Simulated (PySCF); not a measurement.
C$_{4}$H$_{13}$B$_{2}$NO (SMILES BN(C)BOC(C)C)

Input

```
{"job": {"kind": "nmr", "xc": "PBE0", "basis": "pcSseg-1"}, "charge": 0, "multiplicity": 1}
B      3.010765     1.495971     0.646308
N      1.999078     0.643825     0.197193
C      2.288085    -0.424279    -0.753045
B      0.628986     0.752551     0.621823
O     -0.243014    -0.128750     0.114642
C     -1.620312    -0.156075     0.424342
C     -1.995148    -1.574691     0.850921
C     -2.414191     0.283134    -0.805750
H      2.742250     2.346628     1.402702
H      4.109420     1.349130     0.262908
H      1.930394    -1.378352    -0.362954
H      1.772451    -0.236642    -1.697022
H      3.358359    -0.486788    -0.936651
H      0.312246     1.585906     1.392130
H     -1.824234     0.539055     1.253447
H     -3.046464    -1.621008     1.121199
H     -1.397062    -1.876539     1.707355
H     -1.806386    -2.267061     0.034290
H     -3.479770     0.245844    -0.596937
H     -2.191528    -0.374738    -1.642548
H     -2.142847     1.299823    -1.080123
```

Launched as:

```sh
OMP_NUM_THREADS=1 python probes_run.py task.json out
```

Geometry: GFN2-xTB.

Theory: PySCF 2.14.0, PBE0/pcSseg-1, SCF density, gas phase, non-relativistic.

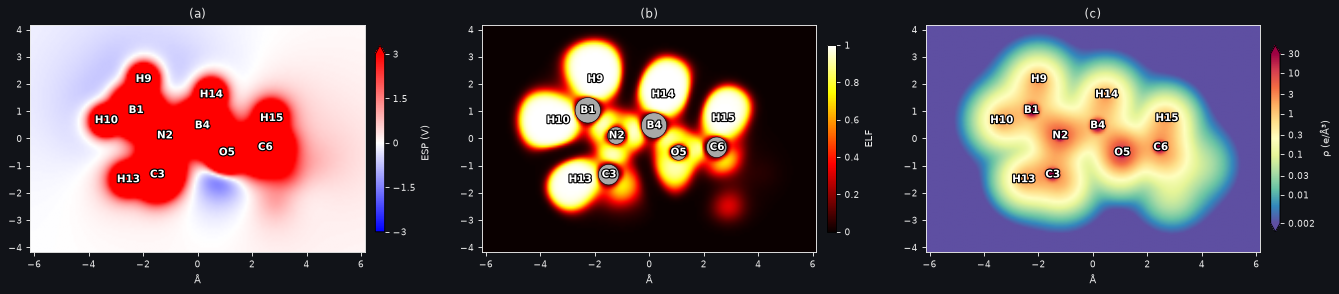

Figure 1. (a) molecular electrostatic potential; (b) electron localisation function; (c) electron density on the plane of atoms B1, N2 and C3. Grey discs cover the atomic cores in the ELF map.

> What do the fields say about this system?

- The section cuts through B, N, C, O and H sites.
- B–O (1.34 Å): the density is about 2.2 e/Å³ at the midpoint; the ELF peaks at about 0.90 between the atoms, as expected for a polar covalent bond.
- B–N (1.40 Å): the density is about 2 e/Å³ at the midpoint; the ELF peaks at about 0.95 between the atoms (a short, strongly polar bond).
- C–O (1.41 Å): ρ is about 2 e/Å³ halfway, with its minimum of 1.7 e/Å³ about 0.5 Å from C; the ELF peaks at about 0.90 between the atoms; a polar covalent bond.
- C–N (1.46 Å): the density is about 1.9 e/Å³ at the midpoint; the ELF peaks at about 0.95 between the atoms; a covalent bond.
- C–H (1.09 Å): ρ at the midpoint is about 2 e/Å³; the ELF climbs to about 1 towards the hydrogen, as it does in any bond to H; a covalent bond by its length.
- The ELF also peaks beside O5, away from the bonds: lone-pair regions.
- In this plane, outside the dense part of the molecule, the potential is most negative (−1.4 V) near O5.

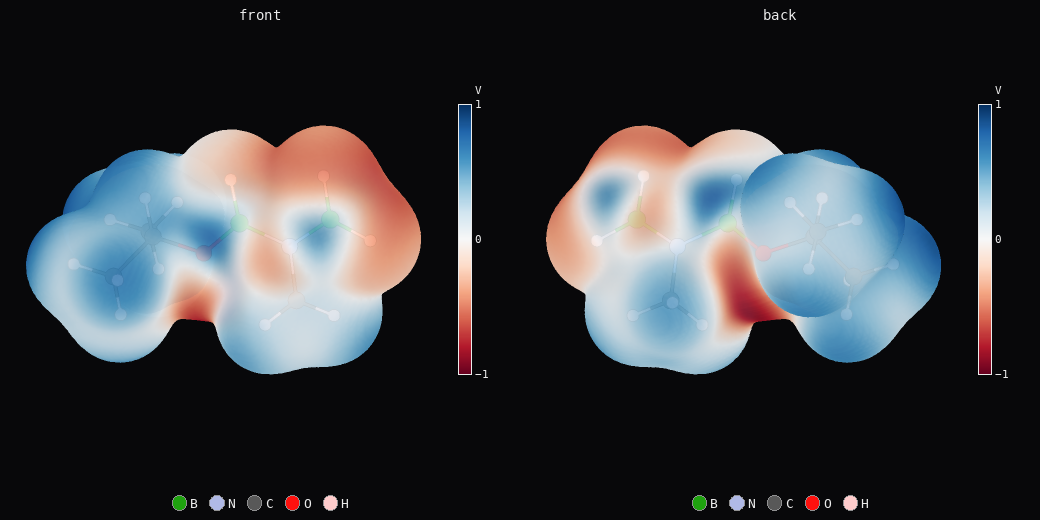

Figure 2. The molecular electrostatic potential painted on the density surface at 0.002 e/bohr³, seen from the front and from behind; the colour scale runs from red (negative) to blue (positive).

> Which sites attract a positive test charge, and which a negative one?

A positive charge is drawn to the negative regions and a negative charge to the positive ones. The most negative region (about −0.9 V) lies over O5, the most positive (about +0.8 V) over H16 and H19.

Run time: the PBE0/pcSseg-1 NMR shielding run behind this (21 atoms in its input) took 51 s of wall time on one thread of Arm Neoverse V1, with a peak memory of 0.89 GiB. The host was shared, so the time is rough.
